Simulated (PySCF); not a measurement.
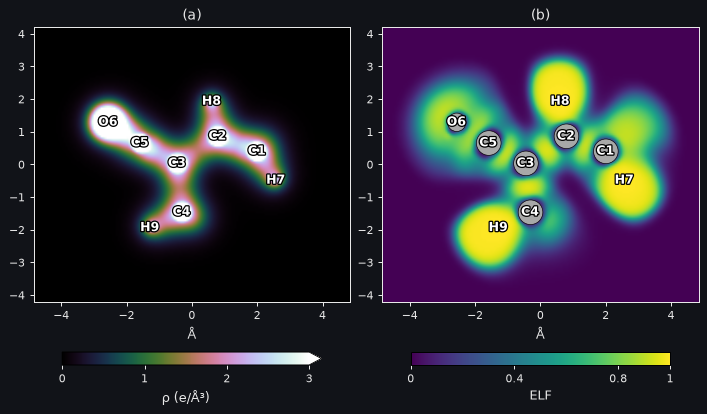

C₅H₅O (SMILES [H]/[C]=C\C(C)=C=O) (doublet). (a) electron density; (b) electron localisation function on the plane of atoms C2, C3 and C5. Grey discs cover the atomic cores in the ELF map.

Geometry: GFN2-xTB.

These are results of PySCF 2.14.0, density-fitted response routines, UKS B3LYP, pcH-1 on C H O, non-relativistic, mean-field spin-orbit, GIAO, not measurements.

```xyz
11

C    -1.6380   -0.4287    1.1833
C    -1.2735    0.2884    0.1738
C     0.0957    0.3140   -0.4179
C     1.1564   -0.5572    0.1945
C     0.2955    1.0937   -1.4375
O     0.3921    1.8184   -2.3490
H    -1.2978   -1.1385    1.8955
H    -1.9782    0.9436   -0.3238
H     2.0998   -0.4388   -0.3315
H     1.2998   -0.2897    1.2408
H     0.8537   -1.6026    0.1460
```

### What do the fields say about this system?

- The section cuts through C, O and H sites.
- C–O (1.17 Å): the density is about 3.6 e/Å³ at the midpoint; the ELF peaks at about 0.85 between the atoms (a short, multiple covalent bond).
- C–C (1.29 Å): ρ at the midpoint is about 2.5 e/Å³; the ELF peaks at about 0.90 between the atoms; a multiple bond.
- C–H (1.06 Å): the density is about 2.1 e/Å³ at the midpoint; the ELF climbs to about 1 towards the hydrogen, as it does in any bond to H: an ordinary covalent bond to hydrogen.
- C–C (1.49 Å): ρ at the midpoint is about 1.7 e/Å³; the ELF peaks at about 0.95 between the atoms: a shared electron pair.
- The ELF also peaks beside O6, away from the bonds: non-bonding electrons, paired or unpaired.

The PySCF run behind this (11 atoms in its input) took 32 s of wall time on one thread of Arm Neoverse V1, with a peak memory of 0.73 GiB. The host was shared with other jobs.
